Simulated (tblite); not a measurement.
## CH6OSi: frequency calculation

The run: frequency calculation of CH6OSi. Method and program: GFN2-xTB, R-SCC (tblite 0.8.0).

The geometry was optimised with GFN2-xTB.

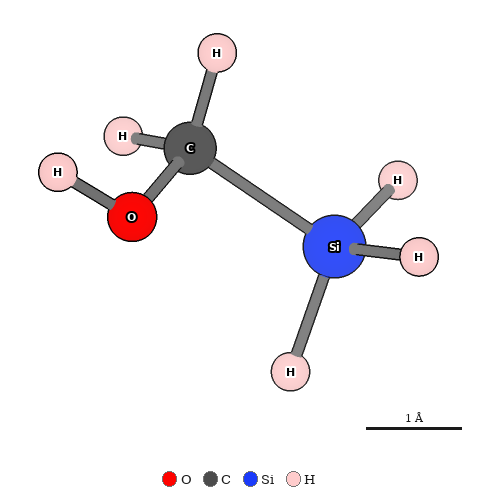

Figure 1. The input geometry (ball-and-stick view, seen at a tilt). Bond lengths as drawn: C–H 1.10 Å, C–O 1.42 Å, C–Si 1.91 Å, H–O 0.96 Å and H–Si 1.46 to 1.47 Å.

**The input (script.py)**
```python
import json
import numpy as np
from tblite.interface import Calculator
from tblite.interface import symbols_to_numbers
from ase.data import atomic_masses

symbols = list(map(str, np.loadtxt("geom.xyz", skiprows=2, usecols=0, dtype=str, ndmin=1)))
numbers = np.array(symbols_to_numbers(symbols))
positions = np.loadtxt("geom.xyz", skiprows=2, usecols=(1, 2, 3), ndmin=2) / 0.5291772

calc = Calculator("GFN2-xTB", numbers, positions, charge=0, uhf=0)
calc.set("verbosity", 0)
calc.set("accuracy", 0.01)
res = calc.singlepoint()
h = 0.005  # bohr
n = positions.size
H, D = np.zeros((n, n)), np.zeros((n, 3))
for a in range(n):
    g, d = [], []
    for sign in (1, -1):
        x = positions.ravel().copy()
        x[a] += sign * h
        calc.update(x.reshape(-1, 3))
        y = calc.singlepoint()
        g.append(y.get('gradient').ravel())
        d.append(y.get('dipole'))
    H[a], D[a] = (g[0] - g[1]) / (2 * h), (d[0] - d[1]) / (2 * h)
mass = np.repeat(atomic_masses[numbers], 3)
H = (H + H.T) / 2 / np.sqrt(np.outer(mass, mass))
# project out translations and rotations
com = positions - atomic_masses[numbers] @ positions / atomic_masses[numbers].sum()
T = [np.tile(v, len(numbers)) for v in np.eye(3)] + [np.cross(com, v).ravel() for v in np.eye(3)]
U, sv, _ = np.linalg.svd((np.array(T) * np.sqrt(mass)).T)
Q = U[:, (sv > 1e-3 * sv.max()).sum():]
w, V = np.linalg.eigh(Q.T @ H @ Q)
freq = np.sign(w) * np.sqrt(np.abs(w)) * 5140.487
inten = (((Q @ V).T / np.sqrt(mass)) @ D) ** 2
inten = inten.sum(axis=1) * 974.88
print(f"E = {res.get('energy'):.8f} Eh, max gradient {np.abs(res.get('gradient')).max():.2e} Eh/bohr")
print("mode   frequency/cm^-1   IR/(km/mol)")
for i, (v, s) in enumerate(zip(freq, inten), 1):
    print(f"{i:4d} {v:14.2f} {s:14.3f}")
zpe = freq[freq > 0].sum() / 2 / 219474.63
print(f"imaginary modes: {(freq < -10).sum()}, zero-point energy {zpe:.6f} Eh = {zpe * 2625.4996:.4f} kJ/mol")
out = {k: np.asarray(res.get(k)).tolist() for k in ("energy", "gradient", "charges", "dipole", "orbital-energies", "orbital-occupations")}
out.update(symbols=symbols, positions=(positions * 0.529177210903).tolist(), frequencies=freq.tolist(), intensities=inten.tolist(), zpe=zpe)
json.dump(out, open("results.json", "w"))
```

**File geom.xyz**
```
9

O     -1.204965    -0.178686    -1.043050
C     -0.069606     0.508305    -0.540939
Si     0.505464    -0.501539     0.972173
H     -1.548992     0.281928    -1.815778
H     -0.334805     1.537083    -0.267213
H      0.710919     0.570726    -1.309358
H     -0.579741    -0.523136     1.950165
H      1.690612     0.159020     1.529119
H      0.831114    -1.853712     0.524869
```

Hardware: 1 thread of Intel Xeon @ 2.70GHz, 189 GiB of memory available, shared host.

Command:
```bash
python script.py
```

**Log**
```
E = -10.97231870 Eh, max gradient 2.68e-05 Eh/bohr
mode   frequency/cm^-1   IR/(km/mol)
   1         121.52          3.228
   2         218.44          9.548
   3         303.50        125.305
   4         517.29         64.298
   5         558.49         84.659
   6         711.76         24.142
   7         755.24        113.646
   8         777.53        160.843
   9         786.82        391.518
  10         806.88        106.589
  11        1062.04         57.440
  12        1169.12         31.747
  13        1207.47         22.173
  14        1342.52         22.783
  15        1490.26          2.461
  16        2241.15        327.120
  17        2287.23        386.883
  18        2289.18        159.965
  19        2872.18         93.049
  20        2905.31         53.596
  21        3538.08          7.934
imaginary modes: 0, zero-point energy 0.063702 Eh = 167.2500 kJ/mol
```

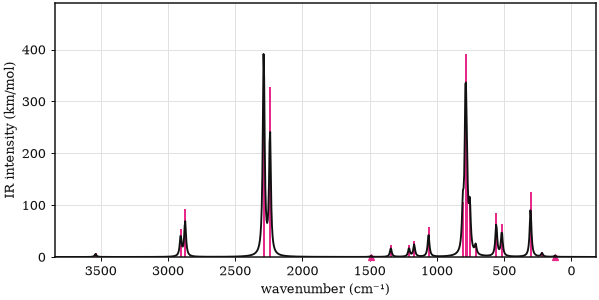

Figure 2. Harmonic infrared spectrum, unscaled: sticks (degenerate modes added up, dark ones marked on the axis) with a Lorentzian envelope of 16 cm⁻¹ full width, scaled to the tallest stick. 21 modes from 122 to 3538 cm⁻¹, none imaginary. The strongest line is at 787 cm⁻¹ (392 km/mol).

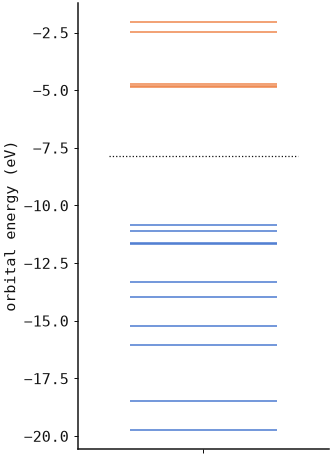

Figure 3. Orbital energies near the frontier; the dotted line parts filled from empty levels, and levels within 0.02 eV of each other stand side by side. Highest filled −10.86 eV, lowest empty −4.85 eV, 6.01 eV apart.

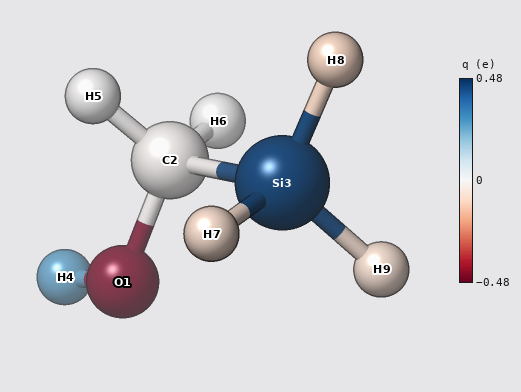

Figure 4. Mulliken charges, as the colour of each atom (ball-and-stick view, seen at a tilt; atoms are numbered from 1 in the order of the input). By element: O −0.46, C −0.01, Si +0.45 and H −0.10 to +0.28 e.

**Summary**

```csv
quantity,value
outcome,converged
total energy,−10.972319 hartree
basis functions,23
largest force,0.002 eV/Å
HOMO,−10.86 eV
LUMO,−4.85 eV
zero-point energy,0.063702 hartree
dipole moment,1.53 D
"wavenumbers, lowest and highest",122 and 3538 cm⁻¹
peak memory,0.067 GiB
```

The tblite run behind this (9 atoms in its input) took 0.45 s of wall time on one thread of Intel Xeon at 2.7 GHz. The machine was shared with other jobs, which can slow a run.
